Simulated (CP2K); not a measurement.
**C4H11N (SMILES CCCCN) at AM1**

Aim: the energy difference between two shapes of C4H11N at AM1, from 2 runs. 

The results are computed with CP2K 2026.2.

1 further run of the same task is left out (set aside as unsound or not needed).

### 1 Starting point

C4H11N: 16 atoms, total charge 0, spin state singlet. As SMILES, `CCCCN`. The shape is that of a PBE0-D4/def2-TZVP optimisation. This is one conformer, not always the lowest.

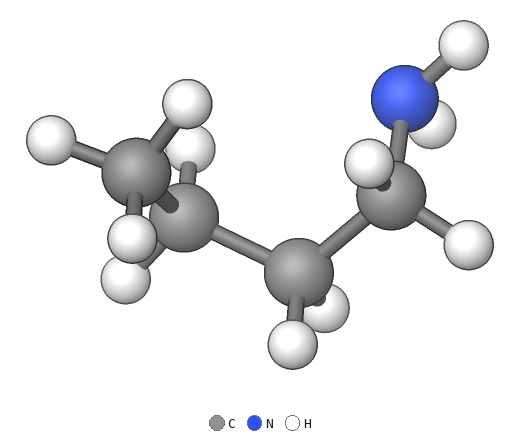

Viewed from a chosen angle; carbon grey, nitrogen blue, hydrogen white.

### 2 Energy and gradient at AM1

molecule.pdb

```
HETATM    1 C    MOL A   1      -1.250   0.068   1.444  1.00  0.00           C
HETATM    2 C    MOL A   1      -0.876   0.855   0.200  1.00  0.00           C
HETATM    3 C    MOL A   1      -0.381  -0.013  -0.950  1.00  0.00           C
HETATM    4 C    MOL A   1       0.882  -0.804  -0.651  1.00  0.00           C
HETATM    5 N    MOL A   1       1.974   0.078  -0.268  1.00  0.00           N
HETATM    6 H    MOL A   1      -0.379  -0.422   1.885  1.00  0.00           H
HETATM    7 H    MOL A   1      -1.991  -0.706   1.218  1.00  0.00           H
HETATM    8 H    MOL A   1      -1.677   0.720   2.209  1.00  0.00           H
HETATM    9 H    MOL A   1      -0.102   1.584   0.454  1.00  0.00           H
HETATM   10 H    MOL A   1      -1.745   1.426  -0.145  1.00  0.00           H
HETATM   11 H    MOL A   1      -0.199   0.621  -1.827  1.00  0.00           H
HETATM   12 H    MOL A   1      -1.167  -0.719  -1.245  1.00  0.00           H
HETATM   13 H    MOL A   1       0.698  -1.488   0.183  1.00  0.00           H
HETATM   14 H    MOL A   1       1.112  -1.436  -1.524  1.00  0.00           H
HETATM   15 H    MOL A   1       2.799  -0.454  -0.024  1.00  0.00           H
HETATM   16 H    MOL A   1       2.228   0.680  -1.042  1.00  0.00           H
END
```

gas.inp

```
&GLOBAL
    PROJECT_NAME gas
    RUN_TYPE ENERGY_FORCE
    PRINT_LEVEL MEDIUM
&END GLOBAL

&FORCE_EVAL
    METHOD Quickstep
    &DFT
        &QS
            METHOD AM1
            EPS_DEFAULT 1.0E-10
            &SE
                &COULOMB
                    CUTOFF [angstrom] 50
                    RC_RANGE [angstrom] 0
                &END COULOMB
                &EXCHANGE
                    CUTOFF [angstrom] 50
                    RC_RANGE [angstrom] 0
                &END EXCHANGE
            &END SE
        &END QS
        &POISSON
            PERIODIC NONE
            POISSON_SOLVER ANALYTIC
        &END POISSON
        &SCF
            SCF_GUESS ATOMIC
            EPS_SCF 1.0E-07
            MAX_SCF 100
            ADDED_MOS 2
            &DIAGONALIZATION
                ALGORITHM STANDARD
            &END DIAGONALIZATION
            &MIXING
                METHOD DIRECT_P_MIXING
                ALPHA 0.4
            &END MIXING
        &END SCF
        &PRINT
            &MOMENTS
                PERIODIC F
                REFERENCE COM
                MAX_MOMENT 1
            &END MOMENTS
            &MO ON
                ENERGIES T
                OCCUPATION_NUMBERS T
                NDIGITS 6
                &EACH
                    QS_SCF 0
                &END EACH
                ADD_LAST NUMERIC
            &END MO
            &HIRSHFELD OFF
            &END HIRSHFELD
        &END PRINT
    &END DFT
    &SUBSYS
        &CELL
            ABC 14.8 13.1 14
            PERIODIC NONE
        &END CELL
        &TOPOLOGY
            COORD_FILE_NAME molecule.pdb
            COORD_FILE_FORMAT PDB
            CONN_FILE_FORMAT OFF
            &CENTER_COORDINATES
            &END CENTER_COORDINATES
        &END TOPOLOGY
    &END SUBSYS
    &PRINT
        &FORCES ON
        &END FORCES
    &END PRINT
&END FORCE_EVAL
```

Command:

```bash
$ OMP_NUM_THREADS=1 cp2k.psmp -i gas.inp > gas.out 2>&1
```

The program printed:

```text
CP2K| version string:                                       CP2K version 2026.2
[...]
 GLOBAL| Method name                                                        CP2K
[...]
 GLOBAL| Run type                                                   ENERGY_FORCE
[...]
                             - Atoms:                                         16
[...]
                             - Spherical basis functions:                     31
[...]
 Number of electrons:                                                         32
[...]
     1 P_Mix/Diag. 0.40E+00    0.0     0.71960565       -22.0308087803 -2.20E+01
[...]
    16 DIIS/Diag.  0.36E-07    0.0     0.00000009       -32.0229054014 -6.75E-13
  *** SCF run converged in    16 steps ***
  Core-core repulsion energy [eV]:                           2655.52699038771607
  Core Hamiltonian energy [eV]:                             -1335.00731401978305
  Two-electron integral energy [eV]:                        -4383.81449489522947
  Electronic energy [eV]:                                   -3526.91456146739756
  Total energy [eV]:                                         -871.38757107968172
  Atomic reference energy [eV]:                               870.42664431696437
  Heat of formation [kcal/mol]:                               -22.15949933028925
[...]
 SE_DIPOLE| Moment [Debye]         -0.46675271       0.80680936       1.13198718
 SE_DIPOLE| Derivative [a.u.]       0.00000000       0.00000000       0.00000000
 ENERGY| Total FORCE_EVAL ( QS ) energy [hartree]            -32.022905401399846
 FORCES| Atomic forces [hartree/bohr]
 FORCES|   Atom     x               y               z               |f|
 FORCES|      1  3.34304724E-03  6.14348626E-03 -1.79199751E-02   1.92365250E-02
 FORCES|      2  3.02838915E-03 -2.39834876E-02  3.32037465E-03   2.44008956E-02
 FORCES|      3 -4.08220191E-03  3.36238575E-03  1.43745535E-02   1.53165858E-02
 FORCES|      4  9.92023186E-03  2.64816676E-02  6.87537123E-03   2.91025849E-02
 FORCES|      5  1.22187072E-02 -4.99645675E-03 -8.50663210E-03   1.57042725E-02
 FORCES|      6  1.61452284E-02 -7.27892592E-03  4.71532877E-03   1.83271790E-02
 FORCES|      7 -1.07629532E-02 -1.08879599E-02 -5.98883255E-03   1.64394327E-02
 FORCES|      8 -6.91347821E-03  1.37219813E-02  1.05177875E-02   1.86202257E-02
 FORCES|      9  1.45141346E-02  1.27078680E-02  5.89805457E-03   2.01726810E-02
 FORCES|     10 -1.59783019E-02  7.79698792E-03 -6.03008336E-03   1.87739463E-02
 FORCES|     11  2.73528075E-03  1.29028225E-02 -1.31514517E-02   1.86259301E-02
 FORCES|     12 -1.28484005E-02 -1.25234422E-02 -1.99562039E-03   1.80527145E-02
 FORCES|     13 -4.09181807E-03 -1.27293213E-02  1.84404291E-02   2.27777967E-02
[...]
```

It took 1.7 s on 1 thread of Intel Xeon Platinum 8259CL at 2.50GHz (Skylake/Cascade Lake), shared host; peak memory 0.19 GiB.

### 3 The distorted shape at the same level

molecule.pdb

```
HETATM    1 C    MOL A   1      -1.233   0.063   1.413  1.00  0.00           C
HETATM    2 C    MOL A   1      -0.881   0.837   0.197  1.00  0.00           C
HETATM    3 C    MOL A   1      -0.386  -0.024  -0.956  1.00  0.00           C
HETATM    4 C    MOL A   1       0.876  -0.799  -0.644  1.00  0.00           C
HETATM    5 N    MOL A   1       1.975   0.053  -0.235  1.00  0.00           N
HETATM    6 H    MOL A   1      -0.368  -0.416   1.864  1.00  0.00           H
HETATM    7 H    MOL A   1      -1.945  -0.710   1.283  1.00  0.00           H
HETATM    8 H    MOL A   1      -1.676   0.723   2.214  1.00  0.00           H
HETATM    9 H    MOL A   1      -0.096   1.574   0.426  1.00  0.00           H
HETATM   10 H    MOL A   1      -1.737   1.432  -0.161  1.00  0.00           H
HETATM   11 H    MOL A   1      -0.224   0.587  -1.836  1.00  0.00           H
HETATM   12 H    MOL A   1      -1.183  -0.725  -1.228  1.00  0.00           H
HETATM   13 H    MOL A   1       0.695  -1.443   0.182  1.00  0.00           H
HETATM   14 H    MOL A   1       1.126  -1.434  -1.514  1.00  0.00           H
HETATM   15 H    MOL A   1       2.824  -0.459  -0.017  1.00  0.00           H
HETATM   16 H    MOL A   1       2.252   0.700  -1.059  1.00  0.00           H
END
```

qs.inp

```
&GLOBAL
   PROJECT_NAME qs
   RUN_TYPE ENERGY_FORCE
   PRINT_LEVEL MEDIUM
&END
&FORCE_EVAL
   METHOD QUICKSTEP
   &DFT
      # Quickstep
      &QS
         METHOD AM1
         EPS_DEFAULT 1.0E-10
         &SE
            &COULOMB
               CUTOFF [angstrom] 50
               RC_RANGE [angstrom] 0
            &END
            &EXCHANGE
               CUTOFF [angstrom] 50
               RC_RANGE [angstrom] 0
            &END
         &END
      &END
      # no periodic images
      &POISSON
         PERIODIC NONE
         POISSON_SOLVER ANALYTIC
      &END
      &SCF
         SCF_GUESS ATOMIC
         EPS_SCF 1.0E-07
         MAX_SCF 100
         ADDED_MOS 2
         &DIAGONALIZATION
            ALGORITHM STANDARD
         &END
         &MIXING
            METHOD DIRECT_P_MIXING
            ALPHA 0.4
         &END
      &END
      &PRINT
         &MOMENTS
            PERIODIC F
            REFERENCE COM
            MAX_MOMENT 1
         &END
         &MO ON
            ENERGIES T
            OCCUPATION_NUMBERS T
            NDIGITS 6
            &EACH
               QS_SCF 0
            &END
            ADD_LAST NUMERIC
         &END
         &HIRSHFELD OFF
         &END
      &END
   &END
   &SUBSYS
      &CELL
         ABC 14.8 13 14
         PERIODIC NONE
      &END
      &TOPOLOGY
         COORD_FILE_NAME molecule.pdb
         COORD_FILE_FORMAT PDB
         CONN_FILE_FORMAT OFF
         &CENTER_COORDINATES
         &END
      &END
   &END
   # extra output
   &PRINT
      &FORCES ON
      &END
   &END
&END
```

Command:

```bash
$ OMP_NUM_THREADS=1 cp2k.psmp -i qs.inp -o qs.out
```

The program printed:

```text
CP2K| version string:                                       CP2K version 2026.2
[...]
 GLOBAL| Method name                                                        CP2K
[...]
 GLOBAL| Run type                                                   ENERGY_FORCE
[...]
                             - Atoms:                                         16
[...]
                             - Spherical basis functions:                     31
[...]
 Number of electrons:                                                         32
[...]
     1 P_Mix/Diag. 0.40E+00    0.0     0.72064593       -22.0245731265 -2.20E+01
[...]
    16 DIIS/Diag.  0.44E-07    0.0     0.00000007       -32.0124211876 -5.97E-13
  *** SCF run converged in    16 steps ***
  Core-core repulsion energy [eV]:                           2662.03107294965503
  Core Hamiltonian energy [eV]:                             -1334.49786384382310
  Two-electron integral energy [eV]:                        -4397.27098043787373
  Electronic energy [eV]:                                   -3533.13335406276019
  Total energy [eV]:                                         -871.10228111310528
  Atomic reference energy [eV]:                               870.42664431696437
  Heat of formation [kcal/mol]:                               -15.58055588884162
[...]
 SE_DIPOLE| Moment [Debye]         -0.45856848       0.78522413       1.14678556
 SE_DIPOLE| Derivative [a.u.]       0.00000000       0.00000000       0.00000000
 ENERGY| Total FORCE_EVAL ( QS ) energy [hartree]            -32.012421187584032
 FORCES| Atomic forces [hartree/bohr]
 FORCES|   Atom     x               y               z               |f|
 FORCES|      1  1.78870764E-03  2.61051451E-02  2.41843180E-02   3.56308758E-02
 FORCES|      2  7.78673857E-03 -4.44908011E-03 -1.58574103E-02   1.82177132E-02
 FORCES|      3 -6.95944794E-03  1.50630765E-03  1.80489818E-02   1.94027993E-02
 FORCES|      4  2.03861309E-02  2.80124130E-02 -9.05525321E-03   3.58090383E-02
 FORCES|      5  2.87033921E-02  3.28024397E-02 -4.26043969E-02   6.09509590E-02
 FORCES|      6  2.34260850E-02 -7.34341715E-03  7.39742323E-03   2.56403803E-02
 FORCES|      7 -3.07261710E-02 -3.01273077E-02 -1.56552657E-02   4.57912611E-02
 FORCES|      8  2.64879641E-03  4.31374042E-03 -4.16412296E-03   6.55472340E-03
 FORCES|      9  1.18552264E-02  1.03203056E-02  6.97556968E-03   1.71963273E-02
 FORCES|     10 -1.44781730E-02  4.84688517E-03 -3.84372427E-03   1.57443325E-02
 FORCES|     11  4.90834237E-03  1.90315887E-02 -2.03703334E-02   2.83062480E-02
 FORCES|     12 -1.23948148E-02 -1.58298665E-02 -2.91790423E-03   2.03157641E-02
 FORCES|     13 -1.02542584E-02 -3.07589415E-02  3.55821677E-02   4.81388923E-02
[...]
```

Wall time 1.4 s (1 thread of Intel Xeon Platinum 8259CL at 2.50GHz (Skylake/Cascade Lake), shared host); peak memory 0.18 GiB.

### 4 What came out

At AM1:

| quantity | value |
| --- | --- |
| first shape: total energy | -32.02291 Eh |
| first shape: dipole moment | 1.47 D |
| first shape: HOMO energy | -9.80 eV |
| first shape: LUMO energy | 3.64 eV |
| first shape: HOMO–LUMO gap | 13.44 eV |
| first shape: heat of formation at this unrelaxed shape | -22.2 kcal/mol |
| first shape: largest force on an atom | 1.497 eV/Å |
| distorted shape: total energy | -32.01242 Eh |
| distorted shape: dipole moment | 1.46 D |
| distorted shape: HOMO energy | -9.79 eV |
| distorted shape: LUMO energy | 3.49 eV |
| distorted shape: HOMO–LUMO gap | 13.27 eV |
| distorted shape: heat of formation at this unrelaxed shape | -15.6 kcal/mol |
| distorted shape: largest force on an atom | 3.134 eV/Å |
| energy change with the atoms displaced | 0.285 eV |

With the atoms displaced the energy rises by 0.29 eV (6.6 kcal/mol). The first shape isn't relaxed at this level, so the change isn't measured from a minimum. The largest force (first shape) is 1.50 eV/Å: the shape isn't a stationary point for this species at this level.
